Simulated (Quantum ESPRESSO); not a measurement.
# Band-structure run of CuF (part 1 of 2)

System: CuF (2 atoms in the cell).
Method: Kohn-Sham DFT of a periodic cell, PBE with rVV10, JTH 2.0 PBE, no spin polarisation (Quantum ESPRESSO 7.5).

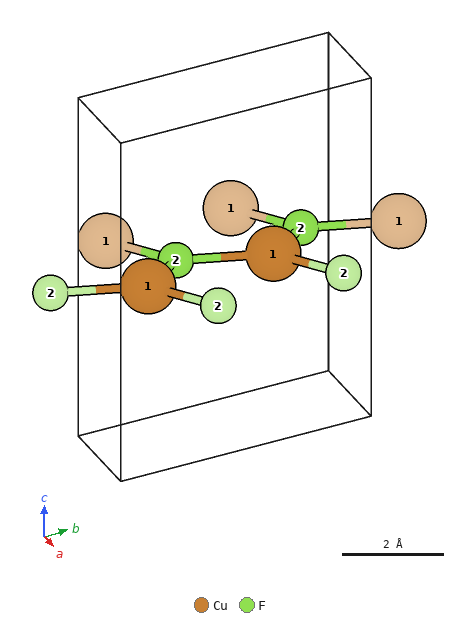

*The structure (ball-and-stick view of the 1 × 2 repeat of the cell, with the vacuum cut short, seen slightly off an axis; neighbours outside the cell are drawn fainter; atoms are numbered from 1 in the order of the input). An atom can appear more than once, as a periodic image.*

Near neighbours in the periodic cell (some may lie outside the picture): Cu has 3 F at 2.01 Å; F has 3 Cu at 2.01 Å.

**Input file**
```
&CONTROL
  calculation = 'scf'
  prefix = 'pwscf'
  outdir = './tmp'
  pseudo_dir = './pseudo'
  tprnfor = .true.
  disk_io = 'low'
/
&SYSTEM
  ibrav = 0
  celldm(1) = 8
  nat = 2
  ntyp = 2
  ecutwfc = 54
  ecutrho = 324
  nbnd = 20
  input_dft = 'sla+pw+pbx+pbc+vv10'
  occupations = 'smearing'
  smearing = 'mp'
  degauss = 0.00999582
  assume_isolated = '2D'
/
&ELECTRONS
  conv_thr = 2d-09
  electron_maxstep = 150
  mixing_beta = 0.3
  mixing_mode = 'local-TF'
  tqr = .true.
/
ATOMIC_SPECIES
Cu    63.5460 Cu.GGA_PBE-JTH.UPF
F     18.9984 F.GGA_PBE-JTH.UPF
CELL_PARAMETERS alat
  0.8212844223930  -0.0000000000000   0.0000000000000
 -0.4106422111965   0.7112527566290  -0.0000000000000
  0.0000000000000  -0.0000000000000   5.6219352207617
ATOMIC_POSITIONS crystal
Cu     0.6666700000    0.3333300000    0.0000000000
F      0.3333300000    0.6666700000    0.0000000000
K_POINTS automatic
9 9 1 0 0 0
```

**File bands.in**
```
&CONTROL
  calculation = 'bands'
  prefix = 'pwscf'
  outdir = './tmp'
  pseudo_dir = './pseudo'
  disk_io = 'low'
  verbosity = 'high'
/
&SYSTEM
  ibrav = 0
  celldm(1) = 8
  nat = 2
  ntyp = 2
  ecutwfc = 54
  ecutrho = 324
  nbnd = 20
  input_dft = 'sla+pw+pbx+pbc+vv10'
  occupations = 'smearing'
  smearing = 'mp'
  degauss = 0.00999582
  assume_isolated = '2D'
/
&ELECTRONS
  conv_thr = 1d-06
  electron_maxstep = 150
  mixing_beta = 0.3
  mixing_mode = 'local-TF'
  tqr = .true.
  diago_david_ndim = 4
/
ATOMIC_SPECIES
Cu    63.5460 Cu.GGA_PBE-JTH.UPF
F     18.9984 F.GGA_PBE-JTH.UPF
CELL_PARAMETERS alat
  0.8212844223930  -0.0000000000000   0.0000000000000
 -0.4106422111965   0.7112527566290  -0.0000000000000
  0.0000000000000  -0.0000000000000   5.6219352207617
ATOMIC_POSITIONS crystal
Cu     0.6666700000    0.3333300000    0.0000000000
F      0.3333300000    0.6666700000    0.0000000000
K_POINTS crystal
36
 0.0000000000  0.0000000000  0.0000000000 1
 0.0416666667  0.0000000000  0.0000000000 1
 0.0833333333  0.0000000000  0.0000000000 1
 0.1250000000  0.0000000000  0.0000000000 1
 0.1666666667  0.0000000000  0.0000000000 1
 0.2083333333  0.0000000000  0.0000000000 1
 0.2500000000  0.0000000000  0.0000000000 1
 0.2916666667  0.0000000000  0.0000000000 1
 0.3333333333  0.0000000000  0.0000000000 1
 0.3750000000  0.0000000000  0.0000000000 1
 0.4166666667  0.0000000000  0.0000000000 1
 0.4583333333  0.0000000000  0.0000000000 1
 0.5000000000  0.0000000000  0.0000000000 1
 0.4761904762  0.0476190476  0.0000000000 1
 0.4523809524  0.0952380952  0.0000000000 1
 0.4285714286  0.1428571429  0.0000000000 1
 0.4047619048  0.1904761905  0.0000000000 1
 0.3809523810  0.2380952381  0.0000000000 1
 0.3571428571  0.2857142857  0.0000000000 1
 0.3333333333  0.3333333333  0.0000000000 1
 0.3125000000  0.3125000000  0.0000000000 1
 0.2916666667  0.2916666667  0.0000000000 1
 0.2708333333  0.2708333333  0.0000000000 1
 0.2500000000  0.2500000000  0.0000000000 1
 0.2291666667  0.2291666667  0.0000000000 1
 0.2083333333  0.2083333333  0.0000000000 1
 0.1875000000  0.1875000000  0.0000000000 1
 0.1666666667  0.1666666667  0.0000000000 1
 0.1458333333  0.1458333333  0.0000000000 1
 0.1250000000  0.1250000000  0.0000000000 1
 0.1041666667  0.1041666667  0.0000000000 1
 0.0833333333  0.0833333333  0.0000000000 1
 0.0625000000  0.0625000000  0.0000000000 1
 0.0416666667  0.0416666667  0.0000000000 1
 0.0208333333  0.0208333333  0.0000000000 1
 0.0000000000  0.0000000000  0.0000000000 1
```

Run on 2 threads of Arm Neoverse V2, 24 GiB of memory available, shared host.

Launched with:
```bash
OMP_NUM_THREADS=1 mpirun -n 2 pw.x -nk 2 -in pw.in > pw.out
OMP_NUM_THREADS=1 mpirun -n 2 pw.x -nk 2 -in bands.in > bands.out
```

**What the program printed**
```
This program is part of the open-source Quantum ESPRESSO suite
     for quantum simulation of materials; please cite
         "P. Giannozzi et al., J. Phys.:Condens. Matter 21 395502 (2009);
         "P. Giannozzi et al., J. Phys.:Condens. Matter 29 465901 (2017);
         "P. Giannozzi et al., J. Chem. Phys. 152 154105 (2020);
          URL
     in publications or presentations arising from this work. More details at

     file Cu.GGA_PBE-JTH.UPF: wavefunction(s)  3S 3P 0P 3D 0D renormalized
     file F.GGA_PBE-JTH.UPF: wavefunction(s)  0S 2P 0P renormalized

     IMPORTANT: XC functional enforced from input :
     Exchange-correlation= SLA+PW+PBX+PBC+VV10
                           (   1   4   3   4  26   0   0)
     Any further DFT definition will be discarded
     Please, verify this is what you really want

     Message from routine find_sym:
     Not a group! Trying with lower acceptance parameter...
     Message from routine find_sym:
     Symmetry operations form a group
     Message from routine setup:
     using ibrav=0 with symmetry is DISCOURAGED, use correct ibrav instead

     K-points division:     npool     =       2
     Subspace diagonalization in iterative solution of the eigenvalue problem:
     a serial algorithm will be used

     G-vector sticks info
     --------------------
     sticks:   dense  smooth     PW     G-vecs:    dense   smooth      PW
     Sum         955     649    199               165599    90307   14533

     Using Slab Decomposition

     bravais-lattice index     =            0
     lattice parameter (alat)  =       8.0000  a.u.
     unit-cell volume          =    1681.4089 (a.u.)^3
     number of atoms/cell      =            2
     number of atomic types    =            2
     number of electrons       =        26.00
     number of Kohn-Sham states=           20
     kinetic-energy cutoff     =      54.0000  Ry
     charge density cutoff     =     324.0000  Ry
     scf convergence threshold =      2.0E-09
     mixing beta               =       0.3000
     number of iterations used =            8  local-TF  mixing
     Exchange-correlation= SLA+PW+PBX+PBC+VV10
                           (   1   4   3   4  26   0   0)

     celldm(1)=   8.000000  celldm(2)=   0.000000  celldm(3)=   0.000000
     celldm(4)=   0.000000  celldm(5)=   0.000000  celldm(6)=   0.000000

     crystal axes: (cart. coord. in units of alat)
               a(1) = (   0.821284  -0.000000   0.000000 )
               a(2) = (  -0.410642   0.711253  -0.000000 )
               a(3) = (   0.000000  -0.000000   5.621935 )

     reciprocal axes: (cart. coord. in units 2 pi/alat)
               b(1) = (  1.217605  0.702985  0.000000 )
               b(2) = (  0.000000  1.405970  0.000000 )
               b(3) = (  0.000000  0.000000  0.177875 )

     PseudoPot. # 1 for Cu read from file:
     Cu.GGA_PBE-JTH.UPF
     Pseudo is Projector augmented-wave + core cor, Zval = 19.0
     Generated using ATOMPAW code
     Shape of augmentation charge: SINC**2
     Using radial grid of 1047 points,  6 beta functions with:
                l(1) =   0
                l(2) =   0
                l(3) =   1
                l(4) =   1
                l(5) =   2
                l(6) =   2
     Q(r) pseudized with 0 coefficients

     PseudoPot. # 2 for F  read from file:
     F.GGA_PBE-JTH.UPF
     Pseudo is Projector augmented-wave + core cor, Zval =  7.0
     Generated using ATOMPAW code
     Shape of augmentation charge: SINC**2
     Using radial grid of  953 points,  4 beta functions with:
                l(1) =   0
                l(2) =   0
                l(3) =   1
                l(4) =   1
     Q(r) pseudized with 0 coefficients

     atomic species   valence    mass     pseudopotential
     Cu               19.00    63.54600     Cu( 1.00)
     F                 7.00    18.99840     F ( 1.00)

      4 Sym. Ops. (no inversion) found

   Cartesian axes

     site n.     atom                  positions (alat units)
         1        Cu     tau(   1) = (   0.4106463   0.2370819   0.0000000  )
         2        F      tau(   2) = (  -0.0000041   0.4741709   0.0000000  )

     number of k points=    25  Methfessel-Paxton smearing, width (Ry)=  0.0100
                       cart. coord. in units 2pi/alat
        k(    1) = (   0.0000000   0.0000000   0.0000000), wk =   0.0246914
        k(    2) = (   0.0000000   0.1562189   0.0000000), wk =   0.0987654
        k(    3) = (   0.0000000   0.3124378   0.0000000), wk =   0.0987654
        k(    4) = (   0.0000000   0.4686566   0.0000000), wk =   0.0987654
        k(    5) = (   0.0000000   0.6248755   0.0000000), wk =   0.0987654
        k(    6) = (   0.1352894   0.2343283   0.0000000), wk =   0.0493827
        k(    7) = (   0.1352894   0.3905472   0.0000000), wk =   0.0987654
        k(    8) = (   0.1352894   0.5467661   0.0000000), wk =   0.0987654
        k(    9) = (   0.1352894   0.7029850   0.0000000), wk =   0.0987654
        k(   10) = (   0.2705789   0.4686566   0.0000000), wk =   0.0493827
        k(   11) = (   0.2705789   0.6248755   0.0000000), wk =   0.0987654
        k(   12) = (   0.4058683   0.7029850   0.0000000), wk =   0.0493827
        k(   13) = (   0.1352894  -0.0781094   0.0000000), wk =   0.0493827
        k(   14) = (   0.2705789  -0.1562189   0.0000000), wk =   0.0493827
        k(   15) = (   0.4058683  -0.2343283   0.0000000), wk =   0.0493827
        k(   16) = (   0.5411578  -0.3124378   0.0000000), wk =   0.0493827
        k(   17) = (   0.1352894  -0.2343283   0.0000000), wk =   0.0987654
        k(   18) = (   0.2705789  -0.3124378   0.0000000), wk =   0.0987654
        k(   19) = (  -0.1352894   0.3905472   0.0000000), wk =   0.0987654
        k(   20) = (   0.4058683  -0.3905472   0.0000000), wk =   0.0987654
        k(   21) = (  -0.1352894   0.5467661   0.0000000), wk =   0.0987654
        k(   22) = (   0.5411578  -0.4686566   0.0000000), wk =   0.0493827
        k(   23) = (   0.2705789  -0.4686566   0.0000000), wk =   0.0987654
        k(   24) = (   0.4058683  -0.5467661   0.0000000), wk =   0.0987654
        k(   25) = (  -0.2705789   0.6248755   0.0000000), wk =   0.0987654

     Dense  grid:   165599 G-vectors     FFT dimensions: (  40,  40, 270)

     Smooth grid:    90307 G-vectors     FFT dimensions: (  32,  32, 216)
     Real space treatment of Q(r)

 ----2D----2D----2D----2D----2D----2D----2D----2D----2D----2D----2D----2D
  The code is running with the 2D cutoff
  Please refer to:
  Sohier, T., Calandra, M., & Mauri, F. (2017),
  Density functional perturbation theory for gated two-dimensional heterostructures:
  Theoretical developments and application to flexural phonons in graphene.
  Physical Review B, 96(7), 75448.
 ----2D----2D----2D----2D----2D----2D----2D----2D----2D----2D----2D----2D

     Initializing real-space augmentation for DENSE grid
     Message from routine real_space_q:
     integrated real space q too different from target q
     Largest difference:   0.000053 for atom type # 2

     Initial potential from superposition of free atoms

     starting charge      25.9997, renormalised to      26.0000

     negative rho (up, down):  2.160E-03 0.000E+00

Carrying out rVV10 run using the following parameters:
Nqs =      20    Nr_points =    1024   r_max =   100.000
b_value =  6.30000    beta =  0.00901
     q_mesh =  0.00010000  0.00030000  0.00058939  0.00100810
               0.00161396  0.00249058  0.00375900  0.00559430
               0.00824984  0.01209221  0.01765183  0.02569619
               0.03733578  0.05417739  0.07854596  0.11380545
               0.16482331  0.23864234  0.34545298  0.50000000

Gradients computed in Reciprocal space

     Starting wfcs are   26 randomized atomic wfcs
     Checking if some PAW data can be deallocated...

     Self-consistent Calculation

     iteration #  1     ecut=    54.00 Ry     beta= 0.30
     Davidson diagonalization with overlap
     ethr =  1.00E-02,  avg # of iterations = 13.2

     negative rho (up, down):  2.288E-03 0.000E+00

     total energy              =    -546.00023413 Ry
     estimated scf accuracy    <       0.30321988 Ry

     iteration #  2     ecut=    54.00 Ry     beta= 0.30
     Davidson diagonalization with overlap
     ethr =  1.17E-03,  avg # of iterations =  2.4

     negative rho (up, down):  1.418E-03 0.000E+00

     total energy              =    -546.02455435 Ry
     estimated scf accuracy    <       0.07506027 Ry

     iteration #  3     ecut=    54.00 Ry     beta= 0.30
     Davidson diagonalization with overlap
     ethr =  2.89E-04,  avg # of iterations =  2.8

     negative rho (up, down):  8.053E-04 0.000E+00

     total energy              =    -546.01936980 Ry
     estimated scf accuracy    <       0.02979790 Ry

     iteration #  4     ecut=    54.00 Ry     beta= 0.30
     Davidson diagonalization with overlap
     ethr =  1.15E-04,  avg # of iterations =  2.9

     negative rho (up, down):  3.580E-04 0.000E+00

     total energy              =    -546.01878045 Ry
     estimated scf accuracy    <       0.00642875 Ry

     iteration #  5     ecut=    54.00 Ry     beta= 0.30
     Davidson diagonalization with overlap
     ethr =  2.47E-05,  avg # of iterations =  4.2

     negative rho (up, down):  2.674E-04 0.000E+00

     total energy              =    -546.01944922 Ry
     estimated scf accuracy    <       0.00252992 Ry

     iteration #  6     ecut=    54.00 Ry     beta= 0.30
     Davidson diagonalization with overlap
     ethr =  9.73E-06,  avg # of iterations =  2.6

     negative rho (up, down):  2.178E-04 0.000E+00

     total energy              =    -546.01996568 Ry
     estimated scf accuracy    <       0.00046030 Ry

     iteration #  7     ecut=    54.00 Ry     beta= 0.30
     Davidson diagonalization with overlap
     ethr =  1.77E-06,  avg # of iterations =  5.4

     negative rho (up, down):  3.000E-04 0.000E+00

     total energy              =    -546.01975284 Ry
     estimated scf accuracy    <       0.00036023 Ry

     iteration #  8     ecut=    54.00 Ry     beta= 0.30
     Davidson diagonalization with overlap
     ethr =  1.39E-06,  avg # of iterations =  6.0

     negative rho (up, down):  7.598E-04 0.000E+00
```

Time and hardware: the Quantum ESPRESSO run behind this (2 atoms in its input) took 2.1 min (wall time) on 2 MPI ranks of Arm Neoverse V2. The machine was shared with other jobs, which can slow a run.
